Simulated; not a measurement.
## RaSi: single-point calculation

- system: RaSi (slab, 8 atoms in the cell)
- method: DFT PBE, scalar-relativistic, plane waves, PAW, no spin polarisation

It belongs to a series of runs on one base structure; here: (0 1 0) slab cut from the bulk. Figures and captions count atoms from 1; the log counts them from 0 in places.

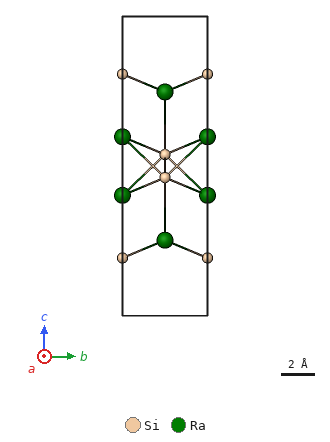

Figure 1. The structure as given in the input (ball-and-stick view of the cell of the calculation, with the vacuum cut short, along the a axis).

## The input
```yaml
crystal:
  lattice:
    - [4.1955360445, 0.0, 0.0]
    - [0.0, 5.1610553966, 0.0]
    - [0.0, 0.0, 26.156306995]
  atoms:
    - { symbol: Si, position: [0.25, 0.0, 0.2867377264] }
    - { symbol: Ra, position: [0.75, 0.5, 0.3280104766] }
    - { symbol: Ra, position: [0.25, 0.0, 0.4320172556] }
    - { symbol: Si, position: [0.75, 0.5, 0.4732900057] }
    - { symbol: Si, position: [0.25, 0.5, 0.5267099943] }
    - { symbol: Ra, position: [0.75, 0.0, 0.5679827444] }
    - { symbol: Ra, position: [0.25, 0.5, 0.6719895234] }
    - { symbol: Si, position: [0.75, 0.0, 0.7132622736] }
basis:
  ecutwfc: 600
  ecutrho_ratio: 5
kpoints:
  mp_grid: { grid: [8, 7, 1] }
hamiltonian:
  xc: pbe
scf:
  occupations: { method: gaussian, width: 0.1 }
output:
  forces: true
  eigenvalues: true
  write_density: true
  write_potential: true
  elf: true
  volumetric_format: npy
efield:
  axis: 3
  dipole_correction: true
  ramp_width: 0.04
```

Launch command:
```bash
dft run input.yaml --threads 2 --pin off --max-ram 5632MiB --backend cpu --events-out ev --progress --plain --runs-dir out
```

## What the program printed
```
Engine: dft, aarch64-unknown-linux-gnu
Pseudopotentials: kind: paw
Pseudopotential: Si, paw, valence charge 4, recommended cutoff 420 eV (normal), Si.paw
Pseudopotential: Ra, paw, valence charge 20, recommended cutoff 540 eV (normal), Ra.paw
Functional definition: PBE
  parameter kappa = 0.804
  parameter beta = 0.06672455060314922
  exchange = pbe_x(kappa = kappa, mu = beta*pi^2/3)
  correlation = pbe_c(beta = beta)
Crystal: 8 atoms, lattice volume = 566.373 Å³
Basis set: ecut = 600 eV, 18981 PW (Γ), exchange–correlation on 80×96×480 points (8 copies of the dense FFT grid, shifted against one another)
Bands: 58, of which v1, the nominal top of the filled ones, is band 48 counted from 1 (47 counted from 0)
Symmetry: 4 space group operations
k-points: 20 of 56
Non-local potential: Si, projectors of the file, l = 0: 2, l = 1: 2, l = 2: 2
Non-local potential: Ra, projectors of the file, l = 0: 3, l = 1: 3, l = 2: 3, l = 3: 3
PAW form: soft (Blöchl's): semilocal exchange-correlation on the pseudo side does not see the compensation charge
PAW one-centre angular grid: Si, 110 points (default); XC on 64 Gauss nodes
PAW one-centre angular grid: Ra, 590 points (default); XC on 64 Gauss nodes
Initial density: superposition of atomic densities (neutral atoms: chi_scale 0, normalization atom)
Initial wavefunctions: pseudopotential atomic-orbital guess
Functional: x = pbe(κ = 0.804, μ = 0.2195149727645171), c = pbe(β = 0.06672455060314922)
SCF iter   1: F=—  HF=-63975.641946 eV  |F-HF|=—  |Δ(HF+E_count)|=         —  Δρ=1.58e-2  dr2=7.26e0  ethr=3.10e-3  p=0.000 e·Å  D=1.33e-13 V/Å  ΔV_dip=-0.00 eV  dr2_dipole=3.85e-9  V_vac-E_F(+/−)=5.96/5.96 eV  ⟨swp⟩=15.6  Hψ=6619  notcnv=0
efield: sawtooth ramp at fractional position 0.9800 (placed from the atoms, in the widest stretch of the axis that holds none; the zero of the levels goes with the place), width 0.0400; the density the first Hamiltonian is built on has a dipole p = 0.000 e·Å; the dipole correction subtracts the counter field D = 1.33e-13 V/Å, which shifts the + side's vacuum level by -0.00 eV against the − side's; the planar-averaged density in the ramp window peaks in size at 1.8e-7 e/Å³
preconditioner: auto → LDOS  [metal: Δε(μ)=0.019 eV  Ē_g=8.969 eV  σ=0.100 eV  W_gap=0.11  n_scr=84 (ndim 8)  ℏωp=10.8 eV  f_vac=0.433  D(μ)=6.14/eV (n_scr^D=20)  β→1.0]
SCF iter   2: F=—  HF=-63974.493027 eV  |F-HF|=—  |Δ(HF+E_count)|=    1.15e0  Δρ=9.88e-3  dr2=2.85e0  ethr=3.10e-3  p=-0.000 e·Å  D=-9.99e-6 V/Å  ΔV_dip=0.00 eV  dr2_dipole=2.80e-6  V_vac-E_F(+/−)=5.09/5.09 eV  ⟨swp⟩=3.6  Hψ=2083  notcnv=0  defer=67
SCF iter   3: F=—  HF=-63974.315374 eV  |F-HF|=—  |Δ(HF+E_count)|=   1.78e-1  Δρ=2.82e-3  dr2=1.15e-1  ethr=2.96e-3  p=-0.000 e·Å  D=-7.68e-6 V/Å  ΔV_dip=0.00 eV  dr2_dipole=1.11e-7  V_vac-E_F(+/−)=5.02/5.02 eV  ⟨swp⟩=2.6  Hψ=1638  notcnv=0  defer=70
SCF iter   4: F=—  HF=-63974.304321 eV  |F-HF|=—  |Δ(HF+E_count)|=   1.11e-2  Δρ=1.48e-3  dr2=3.42e-2  ethr=1.20e-4  p=-0.000 e·Å  D=-4.73e-6 V/Å  ΔV_dip=0.00 eV  dr2_dipole=3.24e-10  V_vac-E_F(+/−)=4.80/4.80 eV  ⟨swp⟩=2.2  Hψ=1681  notcnv=0  defer=71
SCF iter   5: F=—  HF=-63974.296571 eV  |F-HF|=—  |Δ(HF+E_count)|=   7.75e-3  Δρ=4.40e-4  dr2=5.62e-3  ethr=3.56e-5  p=-0.000 e·Å  D=-3.91e-6 V/Å  ΔV_dip=0.00 eV  dr2_dipole=1.68e-8  V_vac-E_F(+/−)=4.70/4.70 eV  ⟨swp⟩=2.7  Hψ=1950  notcnv=0  defer=71
SCF iter   6: F=—  HF=-63974.296486 eV  |F-HF|=—  |Δ(HF+E_count)|=   8.45e-5  Δρ=2.22e-4  dr2=9.02e-4  ethr=5.85e-6  p=-0.000 e·Å  D=-1.14e-6 V/Å  ΔV_dip=0.00 eV  dr2_dipole=4.84e-9  V_vac-E_F(+/−)=4.67/4.67 eV  ⟨swp⟩=2.5  Hψ=1944  notcnv=0  defer=71
SCF iter   7: F=—  HF=-63974.296426 eV  |F-HF|=—  |Δ(HF+E_count)|=   6.07e-5  Δρ=7.81e-5  dr2=5.59e-5  ethr=9.39e-7  p=-0.000 e·Å  D=-8.68e-7 V/Å  ΔV_dip=0.00 eV  dr2_dipole=2.30e-9  V_vac-E_F(+/−)=4.66/4.66 eV  ⟨swp⟩=2.0  Hψ=1842  notcnv=0  defer=71
SCF iter   8: F=—  HF=-63974.296561 eV  |F-HF|=—  |Δ(HF+E_count)|=   1.35e-4  Δρ=1.71e-5  dr2=8.74e-6  ethr=5.82e-8  p=-0.000 e·Å  D=-3.24e-7 V/Å  ΔV_dip=0.00 eV  dr2_dipole=9.44e-11  V_vac-E_F(+/−)=4.66/4.66 eV  ⟨swp⟩=2.0  Hψ=1875  notcnv=0  defer=71
SCF iter   9: F=—  HF=-63974.296562 eV  |F-HF|=—  |Δ(HF+E_count)|=   8.77e-7  Δρ=4.95e-6  dr2=9.74e-7  ethr=9.10e-9  p=-0.000 e·Å  D=-1.84e-7 V/Å  ΔV_dip=0.00 eV  dr2_dipole=1.67e-10  V_vac-E_F(+/−)=4.66/4.66 eV  ⟨swp⟩=2.0  Hψ=1226  notcnv=0  defer=71
SCF iter  10: F=-63974.296562 eV  HF=-63974.296562 eV  |F-HF|=3.70e-8  |Δ(HF+E_count)|=   1.05e-8  Δρ=2.64e-6  dr2=5.44e-8  ethr=1.04e-10  p=0.000 e·Å  D=1.93e-8 V/Å  ΔV_dip=-0.00 eV  dr2_dipole=1.64e-10  V_vac-E_F(+/−)=4.65/4.65 eV  ⟨swp⟩=22.8  Hψ=11855  notcnv=0
SCF 1 converged in 10 iterations: F = -63974.296562 eV  dr2 = 5.44e-8
  greatest PAW one-centre occupation: 0.994 electrons in one spin orbital (limit 2), on the Ra atom at site 6 (counted from 0), in its partial waves of l = 2
```

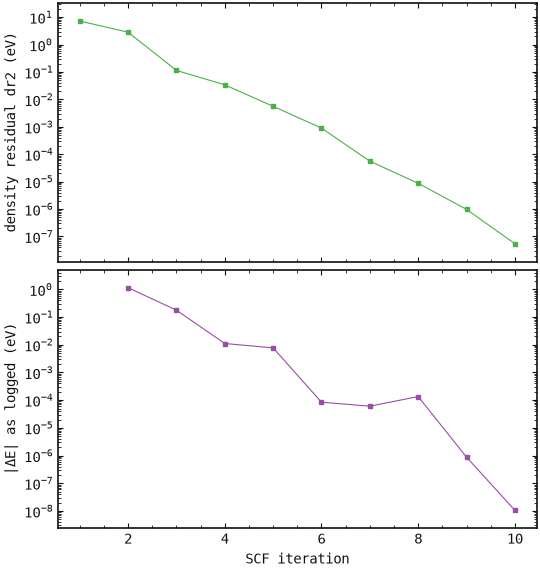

Figure 2. Convergence of the self-consistent field: density residual dr2 and size of the energy change against the SCF iteration. The residual falls at every step.

```
WARN: The output density's exchange-correlation potential varies sharply where the density is thin. Do not read a vacuum level from v_tot or v_xc, or from such a field of the output density. On a cell that repeats whose density bears no net charge and no dipole along the vacuum's axis use v_es (v_loc + v_h of the components); under efield.dipole_correction with no amplitude use v_es + v_field, which holds any external_charges[].barrier, or the levels of the report's work_function block, which leave it out; under a non-zero efield.amplitude the vacuum is tilted and has no level; on a cell that repeats and bears such a dipole with no correction it is tilted too, and efield.dipole_correction with no amplitude gives each side of its ramp a level where efield: is served; in a cell that repeats whose density bears a net charge (total_charge, or a fill off its count) it is curved and has none; of a slab under crystal.periodic whose density bears no net charge use v_es, which has a level on each side, short of where the two are joined; of another it falls or rises all the way out and has none; of a slab beside external_charges read slab_vacuum_level instead, which it has where they leave it neutral. The grid or the basis barely resolves most such structure, and the values can differ between equally converged runs; as a rule a tighter scf.convergence.dr2_threshold does not remove it. Where the density itself ripples (under the LDA too) a higher basis.ecutwfc lessens it. The files hold the spikes' plane waves up to the density's cutoff. Files: v_tot_of_output_density and the like, and their columns of v_z.tsv (output.write_potential); v_xc_of_output_density and the like, and their columns of v_comp_z.tsv (output.write_potential_components). Measured: with its Gaussian average of σ = 0.25 Å subtracted twice, the exchange-correlation potential is over 0.1 eV at 426 of the grid points where the equally averaged density (valence and model cores) is under 1e-3 e/Å³, and 0.290 eV at the most among them, at an averaged density of 1.6e-8 e/Å³. The input density's (outcome.potential() and, of a run that writes arrays, v_tot and v_xc) is over 0.1 eV, so measured, at 8 points of its own thin density, 0.125 eV at the most. See output.write_potential in the manual, Limitations
SCF converged after 10 iterations
Free energy (F): -63974.296562 eV
Harris-Foulkes:  -63974.296562 eV  (|F-HF|=3.70e-8)
Internal energy: -63974.266433 eV  (E = F + TS)
E sigma→0 (E₀):  -63974.281497 eV
Entropy (-TS):   -0.030129 eV (-3.766 meV/atom)
Fermi energy:    2.278385 eV
Dipole field:    D = 0.000010 V/Å  (p = 0.000032 e·Å, saw-weighted, corrected)
Work function:   Φ+ = 4.6544 eV   Φ− = 4.6547 eV
Levels:          The Fermi level and band energies are counted from a zero that moves with the ramp; work functions are not
--- Per-component energies (eV) ---
  E_band       = -2934.670343
  E_kinetic    = 1449.367403
  E_local      = -59758.769002  (includes V_loc(G=0)·N_el)
  E_nonlocal   = 2044.333929
  E_hartree    = 27992.008002
  E_xc         = -2608.164182
  E_vxc        = -957.791533  (∫ρ·V_xc dr)
  E_paw        = -47762.420905  (= ΣΔE_a)
  E_vpaw       = -1695.793557  (= ΣTr[D̂ρ^β])
  E_aug_tail   = 0.000919  (compensation charges beyond the density's cutoff)
  E_efield     = 0.000000  (sawtooth field / dipole correction)
  E_vefield    = 0.000000  (∫n·V_field dr)
  E_ewald      = 14669.377404
  E_smearing   = -0.030129  (= −TS)
  E_closure    = -0.000000  (closes the sum)
  Σ components = -63974.296562   (vs F -63974.296562, Δ=0.00e0)
--- Forces (eV/Å), atoms counted from 1 ---
  atom   1  Si    -0.00000000     0.00000000     0.74672231
  atom   2  Ra    -0.00000000     0.00000000    -0.81462424
  atom   3  Ra     0.00000000     0.00000000     0.03196016
  atom   4  Si    -0.00000000     0.00000000     0.08311224
  atom   5  Si     0.00000000    -0.00000000    -0.08314046
  atom   6  Ra     0.00000000     0.00000000    -0.03196141
  atom   7  Ra    -0.00000000    -0.00000000     0.81463615
  atom   8  Si    -0.00000000     0.00000000    -0.74671579
  max |Σ_I F_I| component: 1.11e-5 eV/Å
--- Band table (eV; the first three rows and the last of 20) ---
  k-point 0: bands = ["-61.7641", "-61.7641", "-61.7631", "-61.7631", "-61.7441", "-61.7441", "-61.7370", "-61.7370", "-61.7352", "-61.7352", "-61.6870", "-61.6870", "-61.6853", "-61.6851", "-61.6816", "-61.6816", "-61.6805", "-61.6805", "-61.6783", "-61.6782", "-27.7403", "-27.7327", "-27.6926", "-27.6637", "-10.0634", "-9.7534", "-9.7092", "-9.6606", "-9.5886", "-9.3721", "-9.3514", "-9.3132", "-9.2768", "-9.2260", "-9.1475", "-9.0731", "-6.6367", "-4.2785", "-4.2689", "-2.6771", "0.5125", "0.5174", "0.8817", "1.3765", "1.3784", "1.8836", "2.4628", "2.5981", "2.6113", "3.1613", "3.5651", "3.6703", "3.7222", "3.7299", "3.9095", "4.7179", "4.9412", "5.0451"]
  k-point 1: bands = ["-61.7641", "-61.7641", "-61.7631", "-61.7631", "-61.7441", "-61.7441", "-61.7370", "-61.7370", "-61.7352", "-61.7352", "-61.6870", "-61.6870", "-61.6853", "-61.6851", "-61.6816", "-61.6816", "-61.6805", "-61.6805", "-61.6783", "-61.6782", "-27.7378", "-27.7308", "-27.6942", "-27.6647", "-10.0688", "-9.8682", "-9.7636", "-9.6739", "-9.5080", "-9.4326", "-9.3540", "-9.3398", "-9.2655", "-9.1857", "-9.1530", "-9.0795", "-6.5218", "-4.1659", "-4.1655", "-2.5456", "0.0103", "0.4580", "1.2885", "1.3225", "1.4161", "1.9874", "2.0940", "2.2695", "2.7837", "2.8330", "3.5728", "3.5808", "3.5926", "3.8496", "4.2716", "4.7138", "5.0050", "5.1567"]
  k-point 2: bands = ["-61.7641", "-61.7641", "-61.7631", "-61.7631", "-61.7441", "-61.7441", "-61.7370", "-61.7370", "-61.7352", "-61.7352", "-61.6870", "-61.6870", "-61.6853", "-61.6851", "-61.6816", "-61.6816", "-61.6805", "-61.6805", "-61.6783", "-61.6782", "-27.7312", "-27.7264", "-27.6989", "-27.6673", "-10.1205", "-9.9922", "-9.8557", "-9.7453", "-9.5237", "-9.4457", "-9.3758", "-9.3096", "-9.2361", "-9.1693", "-9.1477", "-9.0982", "-6.2852", "-3.9163", "-3.9078", "-2.2148", "-0.4585", "0.3400", "0.9476", "1.0571", "1.5525", "1.7380", "2.0666", "2.1415", "2.6137", "2.9931", "3.2946", "3.2955", "3.8716", "4.4399", "4.5249", "4.6251", "4.9472", "5.2003"]
  k-point 19: bands = ["-61.7642", "-61.7642", "-61.7629", "-61.7629", "-61.7441", "-61.7441", "-61.7370", "-61.7370", "-61.7352", "-61.7352", "-61.6869", "-61.6868", "-61.6853", "-61.6853", "-61.6816", "-61.6816", "-61.6805", "-61.6805", "-61.6782", "-61.6781", "-27.6922", "-27.6922", "-27.6578", "-27.6578", "-10.0852", "-10.0852", "-10.0217", "-10.0217", "-9.5646", "-9.5646", "-9.5072", "-9.5072", "-9.4976", "-9.4976", "-9.3559", "-9.3559", "-4.8961", "-4.8961", "-3.7909", "-3.7909", "0.1789", "0.1789", "1.1915", "1.1916", "1.6459", "1.6459", "2.0485", "2.0485", "2.4709", "2.4709", "3.4996", "3.4996", "3.6840", "3.6840", "4.8145", "4.8145", "5.9890", "5.9890"]
```

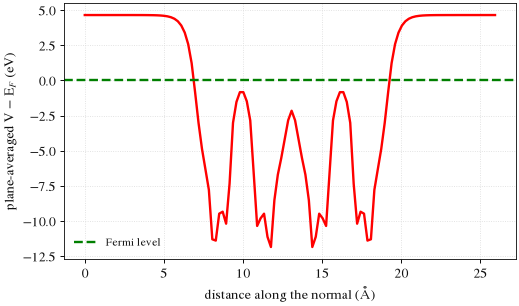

Figure 3. Plane average of the electrostatic potential energy of an electron across the cell, from the Fermi level. The vacuum level lies 4.65 eV above the Fermi level.

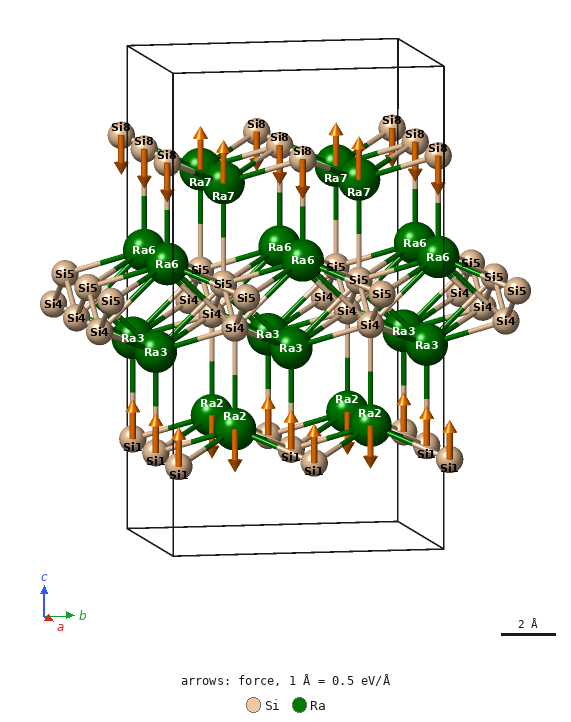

Figure 4. Forces on the atoms as orange arrows (ball-and-stick view of the 2 × 2 repeat of the cell, with the vacuum cut short, seen slightly off an axis; bonded neighbours outside the cell are drawn too; atoms are numbered from 1 in the order of the input); the smallest are left out. The largest act on Ra2, Ra7 (0.81 eV/Å); Si1, Si8 (0.75 eV/Å). The geometry is not a stationary point of this energy.

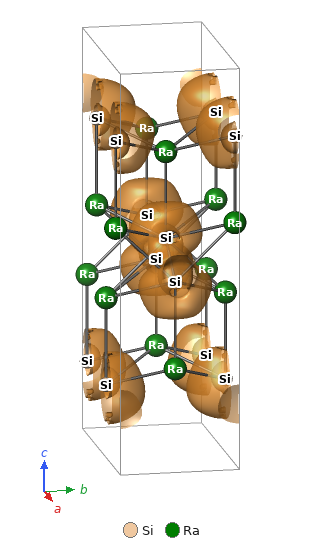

Figure 5. Isosurface of the electron localisation function at 0.7 (orange), seen slightly off an axis. Core shells and regions of very low density are left out. Sticks mark near contacts. Counts are for one cell; the picture repeats the cell along the surface. Profiles from the grid: Si–Si (2.52 Å): the ELF peaks at about 0.85 between the atoms, as expected for localised, shared-pair bonding. Ra–Si (3.50 Å): the ELF peaks at about 0.80 in the valence shell of Si, 1.0 Å from its nucleus, and drops to about 0.15 between the two atoms; a polar contact without a shared pair, in a metal. The fields are those of the smooth PAW valence density.

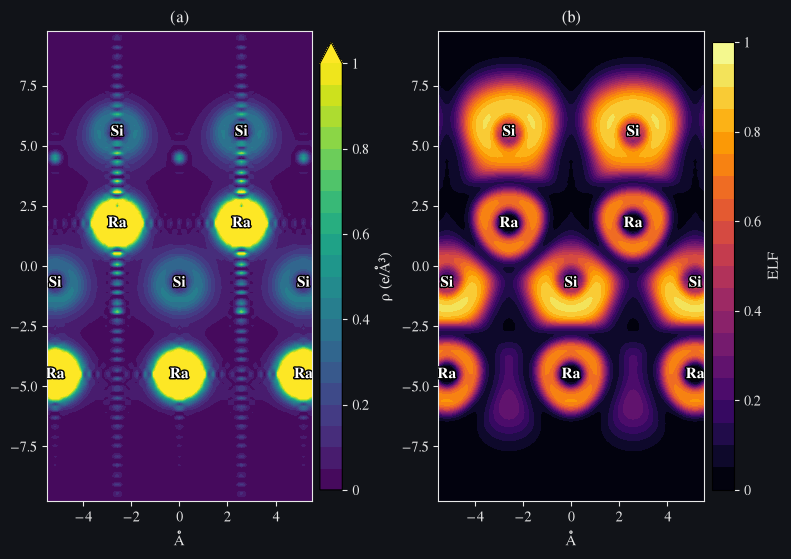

Figure 6. (a) valence electron density; (b) ELF on the (100) plane of the calculation cell, a cut from vacuum to vacuum. Atoms in the plane: Ra and Si. Ra–Si (3.58 Å): ρ at the midpoint is about 0.1 e/Å³; the ELF peaks at about 0.70 in the valence shell of Si, 1.0 Å from its nucleus, and drops to about 0.10 between the two atoms; no shared pair; the contact is polar. Ra–Si (3.80 Å): ρ at the midpoint is about 0.1 e/Å³, with its minimum of 0.07 e/Å³ about 1.7 Å from Ra; the ELF peaks at about 0.90 in the valence shell of Si, 1.1 Å from its nucleus, and drops to about 0.10 between the two atoms; a polar contact without a shared pair, in a metal. The density dies away to nearly zero in the vacuum. The strong features right at Ra lie inside the PAW spheres (semicore, d or f shells) and say nothing about bonding.

## Results in brief

```csv
quantity,value
outcome,converged
electrons treated,96
free energy,−63974.2966 eV
"work function, top face",4.65 eV
"work function, bottom face",4.65 eV
Fermi energy,2.278 eV
gap on the k-point mesh,none (metallic)
work function (upper face),4.65 eV
largest force (length of the vector),0.815 eV/Å
hardware,"2 threads of Arm Neoverse V1, 24 GiB of memory available, shared host"
wall time,1.9 min (CPU time 3.9 min)
peak memory,2.2 GiB
```

## Notes

Warnings of the run: the exchange-correlation potential is rough where the density is thin. Spin–orbit coupling is left out, which matters for Ra.
